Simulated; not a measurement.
Consider C₃H₉GdN₆ (octet).

```csv
atom,x (Å),y (Å),z (Å)
Gd,-0.0001,0.0004,0.0004
N,0.7186,-0.3466,2.2629
C,1.9734,-0.0004,1.9782
N,2.2597,0.3519,0.7251
H,0.5653,-0.6145,3.2365
H,2.7656,-0.0067,2.7690
H,3.2352,0.6128,0.5724
N,-2.2614,0.7211,0.3489
C,-1.9771,1.9747,-0.0035
N,-0.7218,2.2622,-0.3453
H,-3.2374,0.5664,0.6069
H,-2.7707,2.7640,-0.0111
H,-0.5697,3.2362,-0.6125
N,-0.3458,-2.2606,-0.7216
C,0.0035,-1.9743,-1.9754
N,0.3516,-0.7199,-2.2602
H,-0.6092,-3.2354,-0.5688
H,0.0043,-2.7654,-2.7673
H,0.6159,-0.5659,-3.2346
```

Geometry: PBE-D4/def2-SVP.

Method: UKS PBE0-D4/def2-TZVP.

Q: What can the converged electron density, electron localisation function and spin density tell about the bonding?

A: C–N (1.33 Å): ρ is about 2.5 e/Å³ halfway; the ELF peaks at about 0.90 between the atoms: a covalent bond.
Gd–N (2.40 Å): ρ at the midpoint is about 0.41 e/Å³; the ELF peaks at about 0.90 in the valence shell of N, 0.7 Å from its nucleus, and drops to about 0.15 between the two atoms.
C–Gd (2.79 Å): ρ at the midpoint is about 0.21 e/Å³; the ELF is about 0.05 at the midpoint.
N–H (1.02 Å): ρ is about 2.8 e/Å³ halfway; the ELF climbs to about 1 towards the hydrogen, as it does in any bond to H; a covalent bond by its length.
The unpaired spin (7 electrons) lies mostly on Gd1 (about 7.0), in electrons by Hirshfeld's partition.

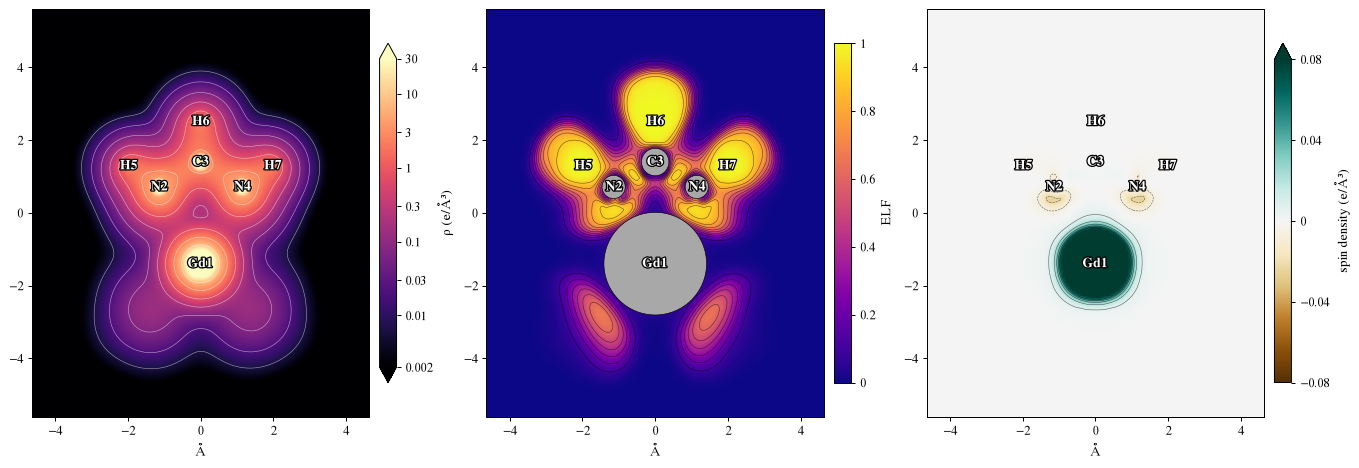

Computed electron density, electron localisation function and spin density on the plane of atoms Gd1, N4 and H7, in this order. Grey discs cover the atomic cores in the ELF map. 

Time and hardware: the PBE0-D4/def2-TZVP single point behind this (19 atoms in its input) took 45 s of wall time on 4 threads of Arm Neoverse V1. Launch command: `dft run in.yaml --threads 4 --pin off --events-out ev --progress --plain --max-ram 6963MiB`. The host was shared, so the time is rough. The program was a development build.
